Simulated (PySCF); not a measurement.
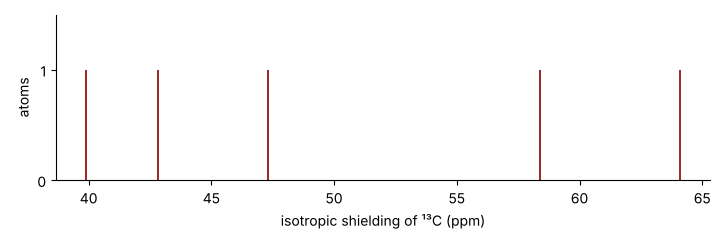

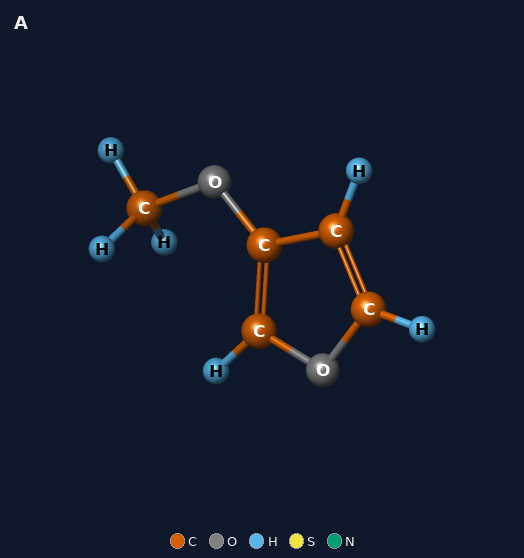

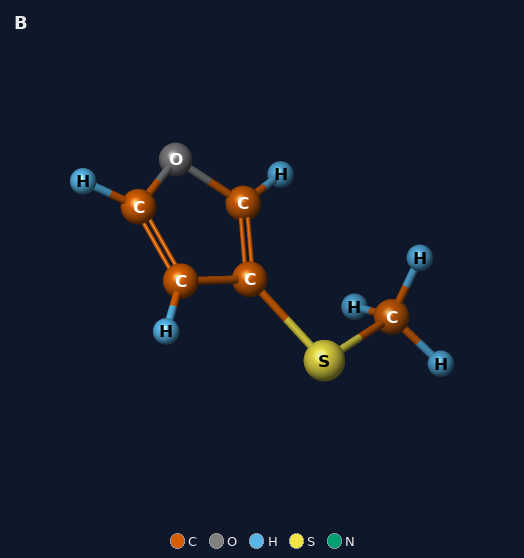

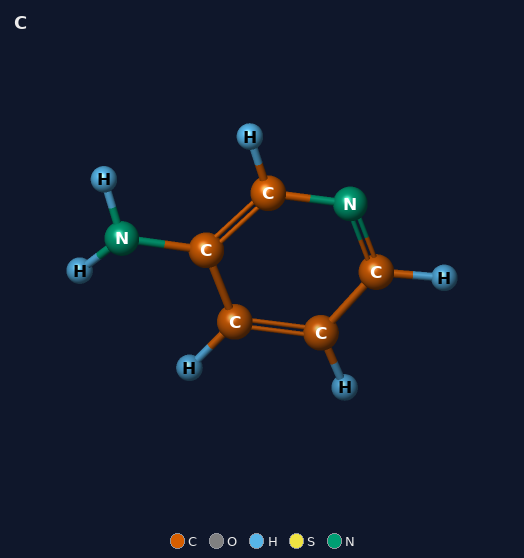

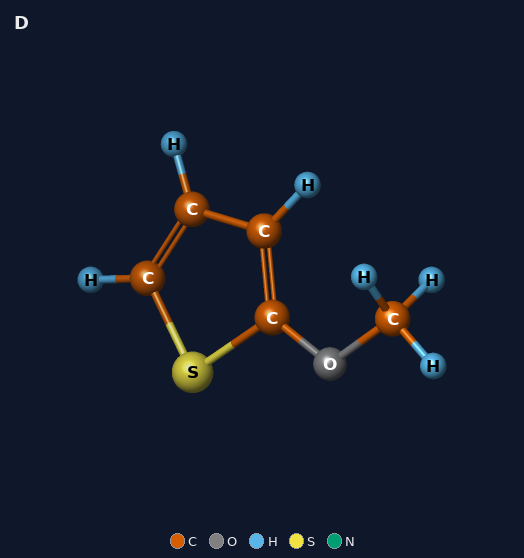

The sticks are computed shieldings of one of the molecules, for one fixed geometry (GFN2-xTB) with near-equal lines merged to their mean. Low shielding means a high chemical shift. Method: GIAO PBE0/pcSseg-1 NMR shielding, non-relativistic, gas phase (PySCF 2.14.0).

**Match the spectrum to a structure.**

C, `Nc1cccnc1`. Its 5 C atoms give lines at 39.9, 42.8, 47.3, 58.4, 64.1 ppm.

Cost: 4 timed runs behind this (PBE0/pcSseg-1 NMR shielding; inputs of 13 atoms) took 13 to 20 s of wall time each, on one thread of Intel Xeon at 2.3 GHz (where recorded). Some hosts were shared, so the times are rough.
